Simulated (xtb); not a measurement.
## Geometry relaxation, with input and output: C3H6F2 (charge −1) (part 1 of 3)

- system: C3H6F2, charge −1, multiplicity 2
- method: GFN-FF (xtb 6.7.1)

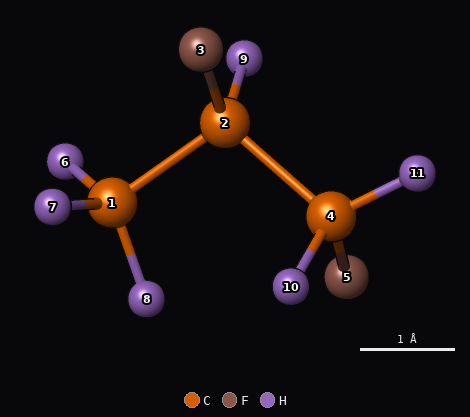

Figure 1. The input geometry (ball-and-stick view, seen at a tilt; atoms are numbered from 1 in the order of the input).

**Input file**
```python
import subprocess
from rdkit import Chem
from rdkit.Chem import AllChem

m = Chem.AddHs(Chem.MolFromSmiles("CC(F)CF"))
AllChem.EmbedMolecule(m, randomSeed=238)
Chem.MolToXYZFile(m, "conf.xyz")
run = subprocess.run(["xtb", "conf.xyz", "-c", "-1", "--uhf", "1", "--gff", "--opt", "--molden", "--parallel", "1"], capture_output=True, text=True)
print(run.stdout)
```

**File conf.xyz**
```
11

C      1.180545   -0.065421   -0.301260
C      0.005117   -0.144637    0.672266
F      0.168741    0.677475    1.754713
C     -1.229018    0.187668   -0.164699
F     -1.270832   -0.789464   -1.165901
H      1.837703   -0.949145   -0.185582
H      1.681509    0.886197   -0.084084
H      0.764883   -0.004198   -1.335498
H     -0.021976   -1.189796    1.061006
H     -0.963731    1.143002   -0.670097
H     -2.152942    0.248320    0.419135
```

Launch command:
```bash
python calc.py
```

**Log**
```
* xtb version 6.7.1
   ID    Z sym.   atoms
    1    6 C      1, 2, 4
    2    9 F      3, 5
    3    1 H      6-11

           -------------------------------------------------
          |                Calculation Setup                |
           -------------------------------------------------

          program call               : xtb conf.xyz -c -1 --uhf 1 --gff --opt --molden --parallel 1
          coordinate file            : conf.xyz
          omp threads                :                     1

          ==================== Thresholds ====================
          CN  :   150.00000
          rep :   500.00000
          disp:  2500.00000
          HB1 :   250.00000
          HB2 :   450.00000

          Pauling EN used:
          Z : 1  EN :  2.20
          Z : 6  EN :  2.55
          Z : 9  EN :  3.98
          electric field strengths (au): 0.000

           -------------------------------------------------
          |           Force Field Initialization            |
           -------------------------------------------------

          distances ...
          ----------------------------------------
          generating topology and atomic info file ...
          pair mat ...
          computing topology distances matrix with Floyd-Warshall algo ...
          making topology EEQ charges ...
          #fragments for EEQ constrain: 1
          ----------------------------------------
          generating topology and atomic info file ...
          pair mat ...
          computing topology distances matrix with Floyd-Warshall algo ...
          making topology EEQ charges ...
          #fragments for EEQ constrain: 1
          rings ...
          # BATM   54
          # H in HB   0

  atom   neighbors  erfCN metchar sp-hybrid imet pi  qest     coordinates
    1  C       4    3.49   0.00         3    0    0  -0.037    2.230907   -0.123628   -0.569299
    2  C       4    3.49   0.00         3    0    0   0.107    0.009670   -0.273324    1.270399
    3  F       1    0.98   0.00         0    0    0  -0.479    0.318874    1.280242    3.315927
    4  C       4    3.49   0.00         3    0    0   0.101   -2.322507    0.354641   -0.311236
    5  F       1    0.98   0.00         0    0    0  -0.483   -2.401524   -1.491871   -2.203234
    6  H       1    0.97   0.01         0    0    0  -0.036    3.472755   -1.793624   -0.350699
    7  H       1    0.97   0.00         0    0    0  -0.036    3.177591    1.674670   -0.158896
    8  H       1    0.97   0.01         0    0    0  -0.036    1.445419   -0.007933   -2.523725
    9  H       1    0.97   0.01         0    0    0  -0.032   -0.041529   -2.248389    2.005011
   10  H       1    0.97   0.01         0    0    0  -0.034   -1.821188    2.159961   -1.266300
   11  H       1    0.97   0.00         0    0    0  -0.034   -4.068471    0.469257    0.792050

          #atoms :   11
          #bonds :   10
          #angl  :   18
          #tors  :   18
          #nmol  :   1
          #optfrag :   1
           -------------------------------------------------
          |                   G F N - F F                   |
          |          A general generic force-field          |
          |                  Version 1.0.3                  |
           -------------------------------------------------
          Number of HB bonds (bound hydrogen)     0
          Number of HB bonds (unbound hydrogen)   0
          Number of XB bonds                      0

 E+G (total)                   0 d,  0 h,  0 min,  0.000 sec
 distance/D3 list               ...        0 min,  0.000 sec (  0.964%)
 non bonded repulsion           ...        0 min,  0.000 sec ( 15.127%)
 dCN                            ...        0 min,  0.000 sec (  3.222%)
 EEQ energy and q               ...        0 min,  0.000 sec (  7.639%)
 D3                             ...        0 min,  0.000 sec ( 12.512%)
 EEQ gradient                   ...        0 min,  0.000 sec (  5.881%)
 bonds                          ...        0 min,  0.000 sec (  8.710%)
 bend and torsion               ...        0 min,  0.000 sec ( 19.902%)
 bonded ATM                     ...        0 min,  0.000 sec (  8.487%)
 HB/XB (incl list setup)        ...        0 min,  0.000 sec (  9.951%)

         :::::::::::::::::::::::::::::::::::::::::::::::::::::
         ::                     SUMMARY                     ::
         :::::::::::::::::::::::::::::::::::::::::::::::::::::
         :: total energy              -2.602285705157 Eh    ::
         :: gradient norm              0.058793232974 Eh/a0 ::
         ::.................................................::
         :: bond energy               -1.509473802114 Eh    ::
         :: angle energy               0.004054121762 Eh    ::
         :: torsion energy             0.003159199772 Eh    ::
         :: repulsion energy           0.081326968454 Eh    ::
         :: electrostat energy        -1.177257650235 Eh    ::
         :: dispersion energy         -0.004447146709 Eh    ::
         :: HB energy                  0.000000000000 Eh    ::
         :: XB energy                  0.000000000000 Eh    ::
         :: bonded atm energy          0.000352603913 Eh    ::
         :: external energy            0.000000000000 Eh    ::
         :: add. restraining           0.000000000000 Eh    ::
         :: total charge              -1.000000000000 e     ::
         :::::::::::::::::::::::::::::::::::::::::::::::::::::

      -----------------------------------------------------------
     |                   =====================                   |
     |                        A N C O P T                        |
     |                   =====================                   |
     |               Approximate Normal Coordinate               |
     |                Rational Function Optimizer                |
      -----------------------------------------------------------
      -----------------------------------------------------------
     |                   =====================                   |
     |                        A N C O P T                        |
     |                   =====================                   |
     |               Approximate Normal Coordinate               |
     |                Rational Function Optimizer                |
      -----------------------------------------------------------

          ...................................................
          :                      SETUP                      :
          :.................................................:
          :   optimization level            normal          :
          :   max. optcycles                   200          :
          :   ANC micro-cycles                  20          :
          :   degrees of freedom                27          :
          :.................................................:
          :   RF solver                   davidson          :
          :   write xtbopt.log                true          :
          :   linear?                        false          :
          :   energy convergence         0.5000000E-05 Eh   :
          :   grad. convergence          0.1000000E-02 Eh/α :
          :   maxmium RF displ.          1.0000000          :
          :   Hlow (freq-cutoff)         0.1000000E-01      :
          :   Hmax (freq-cutoff)         5.0000000          :
          :   S6 in model hess.         20.0000000          :
          ...................................................

generating ANC from exact Hessian ...
Using GFN-FF Lindh-Hessian
 Shifting diagonal of input Hessian by    0.0000000000000000
 Lowest  eigenvalues of input Hessian
    0.000000    0.000000    0.000000    0.000000    0.000000    0.000000
    0.016170    0.018839    0.021845    0.075750    0.084675    0.091850
    0.097100    0.102403    0.133334    0.150213    0.218272    0.255822
 Highest eigenvalues
    1.317306    1.390206    1.563196    1.580158    1.656990    1.950666

........................................................................
.............................. CYCLE    1 ..............................
........................................................................
     iter. time                 ...        0 min,  0.000 sec
 * total energy  :    -2.6022857 Eh     change        0.0000000E+00 Eh
   gradient norm :     0.0587932 Eh/α   predicted     0.0000000E+00 (   0.00%)
   displ. norm   :     0.4661860 α      lambda       -0.1206687E-01
   maximum displ.:     0.3632000 α      in ANC's #2, #3, #7, ...

........................................................................
.............................. CYCLE    2 ..............................
........................................................................
     iter. time                 ...        0 min,  0.000 sec
 * total energy  :    -2.6109656 Eh     change       -0.8679942E-02 Eh
   gradient norm :     0.0396556 Eh/α   predicted    -0.7344681E-02 ( -15.38%)
   displ. norm   :     0.3205032 α      lambda       -0.5316150E-02
   maximum displ.:     0.2444412 α      in ANC's #2, #3, #5, ...

........................................................................
.............................. CYCLE    3 ..............................
........................................................................
     iter. time                 ...        0 min,  0.000 sec
 * total energy  :    -2.6144221 Eh     change       -0.3456452E-02 Eh
   gradient norm :     0.0175799 Eh/α   predicted    -0.2931121E-02 ( -15.20%)
   displ. norm   :     0.1819053 α      lambda       -0.1064569E-02
   maximum displ.:     0.1373861 α      in ANC's #2, #1, #3, ...

........................................................................
.............................. CYCLE    4 ..............................
........................................................................
     iter. time                 ...        0 min,  0.000 sec
 * total energy  :    -2.6151120 Eh     change       -0.6898897E-03 Eh
   gradient norm :     0.0073318 Eh/α   predicted    -0.5498972E-03 ( -20.29%)
   displ. norm   :     0.1471625 α      lambda       -0.3608289E-03
   maximum displ.:     0.1126863 α      in ANC's #1, #2, #3, ...

........................................................................
.............................. CYCLE    5 ..............................
........................................................................
     iter. time                 ...        0 min,  0.000 sec
 * total energy  :    -2.6153862 Eh     change       -0.2742082E-03 Eh
   gradient norm :     0.0064878 Eh/α   predicted    -0.1843235E-03 ( -32.78%)
   displ. norm   :     0.2548326 α      lambda       -0.4409572E-03
   maximum displ.:     0.2240739 α      in ANC's #1, #3, #2, ...

........................................................................
.............................. CYCLE    6 ..............................
........................................................................
     iter. time                 ...        0 min,  0.000 sec
 * total energy  :    -2.6156917 Eh     change       -0.3055201E-03 Eh
   gradient norm :     0.0119324 Eh/α   predicted    -0.2347997E-03 ( -23.15%)
   displ. norm   :     0.2231550 α      lambda       -0.3550180E-03
   maximum displ.:     0.2018744 α      in ANC's #1, #3, #4, ...

........................................................................
.............................. CYCLE    7 ..............................
........................................................................
     iter. time                 ...        0 min,  0.000 sec
 * total energy  :    -2.6159635 Eh     change       -0.2718315E-03 Eh
   gradient norm :     0.0143180 Eh/α   predicted    -0.1863511E-03 ( -31.45%)
   displ. norm   :     0.2832572 α      lambda       -0.6495122E-03
   maximum displ.:     0.2445595 α      in ANC's #1, #4, #3, ...
```

Run time: the xtb run behind this (11 atoms in its input) took 0.16 s of wall time on one thread of AMD EPYC 9R45 (Zen 5). The host was shared with other jobs.
